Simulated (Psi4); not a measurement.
# B3LYP/def2-SVPD run of HNO3 (nitric acid)

Aim: the vertical ionisation energy of HNO3 (nitric acid) at B3LYP/def2-SVPD, from 2 runs. 

The calculation is run with Psi4 1.11.

## (1) Starting point

HNO3: 5 atoms, total charge 0, spin state singlet. SMILES: `O=[N+]([O-])O`. The coordinates come from a PBE0-D4/def2-TZVP relaxation. This is one conformer, not always the lowest.

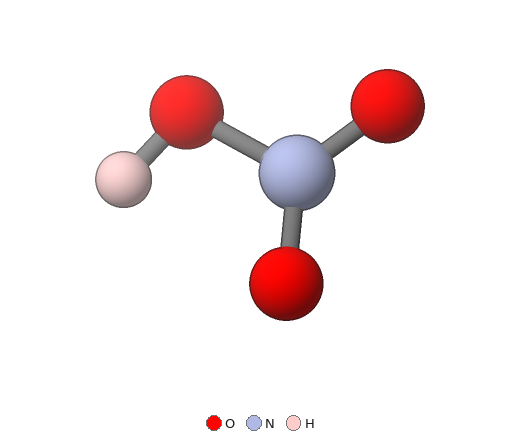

The structure, seen from a chosen angle (oxygen red, nitrogen light blue, hydrogen pink).

## (2) A single-point energy at B3LYP/def2-SVPD

The input, input.in:

```
memory 2.2 GB

molecule m {
  0 1
  O      1.317870    -0.315800     0.746500
  N      0.253090    -0.279730     0.226190
  O     -0.596440    -1.123960     0.141450
  O     -0.044080     0.932950    -0.373960
  H     -0.930440     0.786540    -0.740170
  units angstrom
  symmetry c1
  no_reorient
  no_com
}

set basis def2-SVPD
set reference rks
set puream true
set e_convergence 1e-09
set d_convergence 1e-08
set scf_type pk
set dft_radial_points 99
set dft_spherical_points 590

energy_value, wavefunction = energy("b3lyp", return_wfn=True)
oeprop(wavefunction, "LOWDIN_CHARGES", "MAYER_INDICES", "QUADRUPOLE", title="B3LYP")
```

Run with:

```console
$ psi4 -i input.in -o input.out -n 1
```

input.out, cut to the lines that bear on the results:

```text
[...]
  Running in c1 symmetry.
[...]
  Nuclear repulsion =  127.635963317852998
[...]
  Multiplicity = 1
[...]
  Nalpha       = 16
  Nbeta        = 16
[...]
    Number of basis functions: 97
[...]
   @RKS iter   1:  -280.45171903654506    1.64420e-01   8.78066e-03 DIIS/ADIIS
[...]
   @RKS iter  11:  -280.69814725193731   -1.30171e-11   8.62889e-09 DIIS
[...]
    Orbital Energies [Eh]
    ---------------------
    Doubly Occupied:
       1A    -19.256004     2A    -19.223138     3A    -19.222189
       4A    -14.656683     5A     -1.320683     6A     -1.133802
       7A     -1.101782     8A     -0.724046     9A     -0.617060
      10A     -0.608999    11A     -0.572267    12A     -0.504024
      13A     -0.400021    14A     -0.383246    15A     -0.369430
      16A     -0.346395
[...]
  @RKS Final Energy:  -280.69814725193731
   => Energetics <=
    Nuclear Repulsion Energy =            127.6359633178529975
    One-Electron Energy =                -636.6787078442312122
    Two-Electron Energy =                 254.9634535029453559
    DFT Exchange-Correlation Energy =     -26.6188562285044483
    Empirical Dispersion Energy =           0.0000000000000000
    VV10 Nonlocal Energy =                  0.0000000000000000
    Total Energy =                       -280.6981472519373142
[...]
 Multipole Moments:
 ------------------------------------------------------------------------------------
     Multipole            Electronic (a.u.)      Nuclear  (a.u.)        Total (a.u.)
 ------------------------------------------------------------------------------------
 L = 1.  Multiply by 2.5417464519 to convert [e a0] to [Debye]
 Dipole X            :        -12.4998047           11.8296666           -0.6701380
 Dipole Y            :         10.3164921           -9.8758032            0.4406889
 Dipole Z            :         -9.8492728            9.3637441           -0.4855287
 Magnitude           :                                                    0.9375659
 L = 2.  Multiply by 1.3450342976 to convert [e a0^2] to [Debye ang]
 Quadrupole XX       :        -81.4311523           64.5285018          -16.9026504
 Quadrupole XY       :         -3.3511312            1.7038587           -1.6472725
[...]
```

Wall time 20 s (1 thread of Intel Xeon Platinum 8259CL at 2.50GHz (Skylake/Cascade Lake), shared host); peak memory 1.1 GiB.

## (3) The doublet cation

The input, job.inp:

```
memory 2.2 GB

molecule {
  1 2
  O      1.317870    -0.315800     0.746500
  N      0.253090    -0.279730     0.226190
  O     -0.596440    -1.123960     0.141450
  O     -0.044080     0.932950    -0.373960
  H     -0.930440     0.786540    -0.740170
  symmetry c1
  no_reorient
  no_com
}

set {
  reference            uks
  puream               true
  e_convergence        1e-09
  d_convergence        1e-08
  scf_type             pk
  dft_radial_points    99
  dft_spherical_points 590
  maxiter              100
}

e_tot, wfn = energy("b3lyp/def2-SVPD", return_wfn=True)
oeprop(wfn, "WIBERG_LOWDIN_INDICES", "MULLIKEN_CHARGES", "LOWDIN_CHARGES")
```

Run with:

```console
$ psi4 -n 1 job.inp job.out
```

job.out, cut to the lines that bear on the results:

```text
[...]
  Running in c1 symmetry.
[...]
  Nuclear repulsion =  127.635963317852998
[...]
  Multiplicity = 2
[...]
  Nalpha       = 16
  Nbeta        = 15
[...]
    Number of basis functions: 97
[...]
   @UKS iter   1:  -280.06317290356429    5.52966e-01   7.13822e-03 DIIS/ADIIS
[...]
   @UKS iter  18:  -280.23658747214472   -2.95586e-12   5.99018e-09 DIIS
[...]
   @S^2 Observed:                7.594792567E-01
[...]
  @UKS Final Energy:  -280.23658747214472
   => Energetics <=
    Nuclear Repulsion Energy =            127.6359633178529975
    One-Electron Energy =                -626.1106910311270894
    Two-Electron Energy =                 244.5110842486716081
    DFT Exchange-Correlation Energy =     -26.2729440075422609
    Empirical Dispersion Energy =           0.0000000000000000
    VV10 Nonlocal Energy =                  0.0000000000000000
    Total Energy =                       -280.2365874721447199
[...]
 Multipole Moments:
 ------------------------------------------------------------------------------------
     Multipole            Electronic (a.u.)      Nuclear  (a.u.)        Total (a.u.)
 ------------------------------------------------------------------------------------
 L = 1.  Multiply by 2.5417464519 to convert [e a0] to [Debye]
 Dipole X            :        -12.1625759           11.8296666           -0.3329092
 Dipole Y            :          9.6957031           -9.8758032           -0.1801001
 Dipole Z            :         -9.4539808            9.3637441           -0.0902367
 Magnitude           :                                                    0.3891108
[...]
  Mulliken Charges: (a.u.)
   Center  Symbol    Alpha    Beta     Spin     Total
       1     O     4.20660  3.74397  0.46263  0.04943
       2     N     3.11761  3.24066 -0.12305  0.64173
       3     O     4.27980  3.65969  0.62011  0.06051
       4     O     4.05069  4.01661  0.03408 -0.06730
       5     H     0.34529  0.33907  0.00622  0.31563
   Total alpha = 16.00000, Total beta = 15.00000, Total charge =  1.00000
  Lowdin Charges: (a.u.)
   Center  Symbol    Alpha    Beta     Spin     Total
       1     O     4.02719  3.60646  0.42073  0.36635
[...]
```

Run time: 39 s. Hardware: 1 thread of Intel Xeon Platinum 8259CL at 2.50GHz (Skylake/Cascade Lake), shared host; peak memory 1.1 GiB.

## (4) Summary of results

Level: B3LYP/def2-SVPD.

```
                                          quantity          value
                        singlet HNO3: total energy  -280.69815 Eh
                       singlet HNO3: dipole moment         2.38 D
                         singlet HNO3: HOMO energy       -9.43 eV
                         singlet HNO3: LUMO energy       -2.56 eV
                       singlet HNO3: HOMO–LUMO gap        6.87 eV
                      doublet cation: total energy  -280.23659 Eh
doublet cation: HOMO energy (highest over α and β)      -18.33 eV
 doublet cation: LUMO energy (lowest over α and β)      -15.72 eV
                              doublet cation: ⟨S²⟩          0.759
vertical ionisation energy (to the doublet cation)      12.560 eV
```

What this shows: The vertical ionisation energy comes to 12.56 eV (290 kcal/mol). The negative HOMO energy of the first species, 9.43 eV, lies 3.13 eV below that difference. Mulliken charges (doublet cation) run from -0.07 on O4 to +0.64 on N2; in a basis this large or diffuse they mean little.
